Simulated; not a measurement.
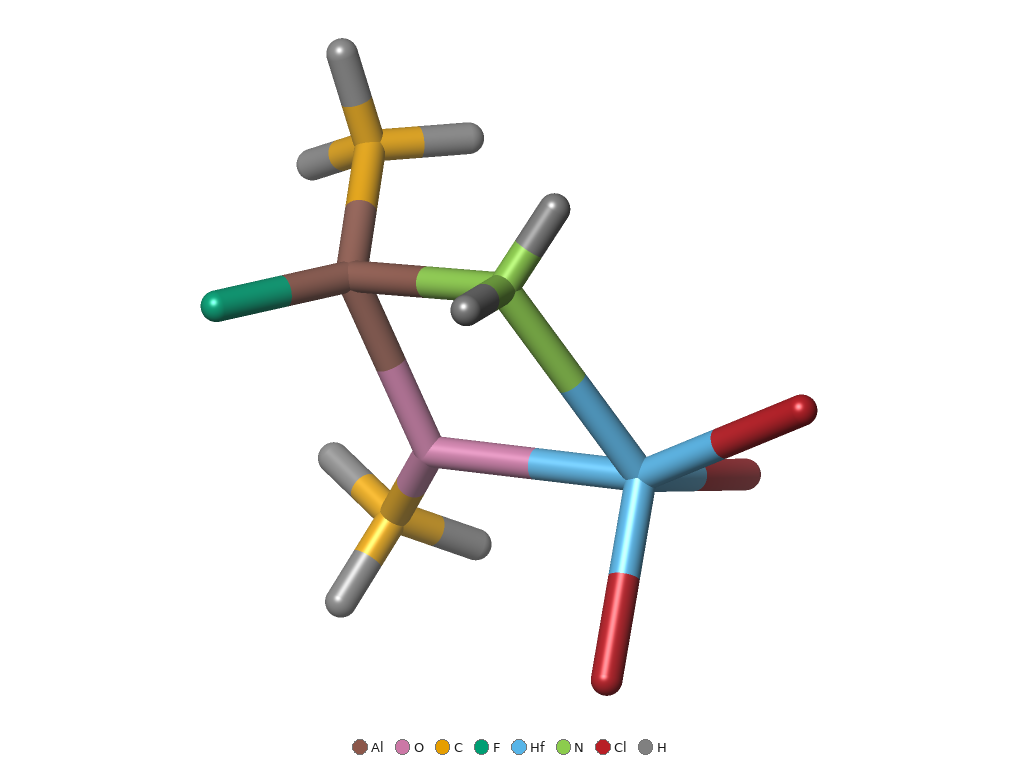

The structure as it stands in the input.

Input:

```yaml
crystal:
  periodic: [false, false, false]
  atoms:
    - {symbol: Al, position_ang: [-0.759658, 0.002337, -1.360742]}
    - {symbol: O, position_ang: [0.252883, -1.019866, 0.272382]}
    - {symbol: C, position_ang: [1.244264, -1.993595, 0.135917]}
    - {symbol: C, position_ang: [0.505199, 0.959783, -2.467366]}
    - {symbol: F, position_ang: [-1.949427, -1.002003, -1.968830]}
    - {symbol: Hf, position_ang: [-0.236756, 0.414257, 2.401493]}
    - {symbol: N, position_ang: [-1.684601, 1.187950, 0.293958]}
    - {symbol: Cl, position_ang: [-0.936985, -1.350406, 3.737370]}
    - {symbol: Cl, position_ang: [2.052193, 0.761020, 2.634330]}
    - {symbol: Cl, position_ang: [-1.058263, 2.271719, 3.546158]}
    - {symbol: H, position_ang: [2.109365, -1.785066, 0.794573]}
    - {symbol: H, position_ang: [0.861425, -2.999850, 0.392786]}
    - {symbol: H, position_ang: [1.631871, -2.037785, -0.898777]}
    - {symbol: H, position_ang: [-0.007115, 1.587699, -3.214504]}
    - {symbol: H, position_ang: [1.155637, 0.262089, -3.019425]}
    - {symbol: H, position_ang: [1.156866, 1.613673, -1.865781]}
    - {symbol: H, position_ang: [-2.665480, 0.926819, 0.411944]}
    - {symbol: H, position_ang: [-1.671419, 2.201426, 0.174515]}
basis:
  gaussian: {orbitals: def2-SVP}
hamiltonian: {xc: pbe0, dispersion: d4}
saddle:
  f_tol: 0.03
  max_steps: 150
  mode_guess:
    - [-0.8789, 0.9999, -0.0103]
    - [0.2779, 0.0791, 1.5650]
    - [0.0000, 0.0000, 0.0000]
    - [0.0000, 0.0000, 0.0000]
    - [0.0000, 0.0000, 0.0000]
    - [0.7293, -0.8384, -0.0258]
    - [-0.1283, -0.2406, -1.5290]
    - [0.0000, 0.0000, 0.0000]
    - [0.0000, 0.0000, 0.0000]
    - [0.0000, 0.0000, 0.0000]
    - [0.0000, 0.0000, 0.0000]
    - [0.0000, 0.0000, 0.0000]
    - [0.0000, 0.0000, 0.0000]
    - [0.0000, 0.0000, 0.0000]
    - [0.0000, 0.0000, 0.0000]
    - [0.0000, 0.0000, 0.0000]
    - [0.0000, 0.0000, 0.0000]
    - [0.0000, 0.0000, 0.0000]
```

What the program printed (its end):

```
mean field -53896.31286545 eV, -1980.6529655724 hartree, gradient 1.4e-6 eV, S^2 0.000000; 0 other end points of the search recorded, 0 dependent functions left out
the calculation of the forces begins
reference -53896.31295007 eV, -1980.6529686822 hartree; 60, 60 occupied and 154, 154 virtual orbitals, 2217 factors
saddle step 150: F+E_penalty+E_count = -53896.64707383 eV  max|allowed force component| = 1.220e-1 eV/Å  curvature = +0.0359 eV/Å²  mode residual = 1.84e-1 eV/Å²  Δτ_max = 0.0513 Å  (1 rotations, 4 force calls, 68 SCF iters)  cluster: 3 rotations left out, max|force component along them| = 9.196e-8 eV/Å
Error: the saddle search did not converge after 150 steps: max|allowed force component| = 1.22e-1 eV/Å (threshold 3.0e-2). At the last step the curvature along the mode is +0.036 eV/Å² (extrapolated from the last rotation, not read by a force call), not resolved as negative, so the search is still climbing. That curvature's residual is 1.84e-1 eV/Å². Where the curvature misses the negative of `saddle.curvature_tol` by less than that, a larger `saddle.rotation.max_rotations` or a tighter `saddle.rotation.residual_tol` may find a negative one. To go on, start nearer the saddle, give a better `saddle.mode_guess`, or set a larger `saddle.max_steps` (a set value also replaces the default of 250 for a search that goes on from a second negative curvature), or search again from the last step's geometry and mode. From 141 of its steps before the last this search moved with no negative curvature along its mode to follow. A search started from a geometry of this one does not count those moves and, where it converges, warns only of its own. With `saddle.order_check` unset, a search from the last step can check the order less strictly than this one. `saddle.order_check: true` asks for the full check and warns where it cannot tell. Where this run's directory can be resumed (`checkpoint.write`), a resume goes on for up to `saddle.max_steps` more
F+E_penalty+E_count at the last step = -53896.64707383 eV
to start another search from the last step: its geometry and its mode (saddle.mode_guess, Cartesian), with saddle.order_check: true (the message says why):
  atoms:
    - { symbol: Al, position_ang: [-3.69780188, 2.54193920, -4.96436639] }
    - { symbol: O, position_ang: [3.87634257, -3.44365106, 4.55528544] }
    - { symbol: C, position_ang: [3.46213291, -3.84898217, 3.27746466] }
    - { symbol: C, position_ang: [-2.05212729, 2.50828539, -3.93078305] }
    - { symbol: F, position_ang: [-4.14544078, 1.17574819, -5.81889355] }
    - { symbol: Hf, position_ang: [3.43203575, -2.15129058, 5.87251537] }
    - { symbol: N, position_ang: [-4.84011934, 3.88269428, -5.09472956] }
    - { symbol: Cl, position_ang: [2.18523013, -3.12541588, 7.61204289] }
    - { symbol: Cl, position_ang: [5.30038988, -0.92510570, 6.61461485] }
    - { symbol: Cl, position_ang: [2.02157754, -0.83112367, 4.55223832] }
    - { symbol: H, position_ang: [4.30616608, -3.81212479, 2.57139585] }
    - { symbol: H, position_ang: [3.07081710, -4.87779705, 3.30900835] }
    - { symbol: H, position_ang: [2.66704566, -3.17669985, 2.91377267] }
    - { symbol: H, position_ang: [-1.19406810, 2.88159489, -4.51395572] }
    - { symbol: H, position_ang: [-1.81659790, 1.47182558, -3.63963240] }
    - { symbol: H, position_ang: [-2.11201139, 3.11266982, -3.01172054] }
    - { symbol: H, position_ang: [-5.69981844, 3.81700292, -5.62972535] }
    - { symbol: H, position_ang: [-4.76375348, 4.80063147, -4.67453084] }
  mode_guess:
    - [-0.08813287, 0.12921760, -0.16680408]
    - [0.18965235, -0.14310853, 0.14966819]
    - [0.07826447, -0.05773875, 0.15374325]
    - [-0.14327029, 0.06947311, -0.06575711]
    - [-0.06568071, 0.14013425, -0.19806141]
    - [0.18047428, -0.13847289, 0.14970583]
    - [-0.09384326, 0.12074201, -0.24084541]
    - [0.16627205, -0.10791632, 0.15684765]
    - [0.14049001, -0.07443867, 0.14565489]
    - [0.16952305, -0.20889616, 0.09164670]
    - [0.01609270, -0.01080281, 0.08179335]
    - [0.07497966, -0.05707416, 0.11859555]
    - [0.04984581, -0.02798612, 0.27074929]
    - [-0.07830281, 0.02518278, 0.00020078]
    - [-0.21270465, 0.05711300, -0.04905342]
    - [-0.17314978, 0.06429450, -0.06387240]
    - [-0.06500489, 0.08992585, -0.28410477]
    - [-0.14550511, 0.13035130, -0.25010687]
  order_check: true
```

The run did not converge.

The run behind this (18 atoms in its input) lasted 9.5 min of wall time on one NVIDIA H100 GPU, with 11 threads (processor not recorded). The program was a development build.
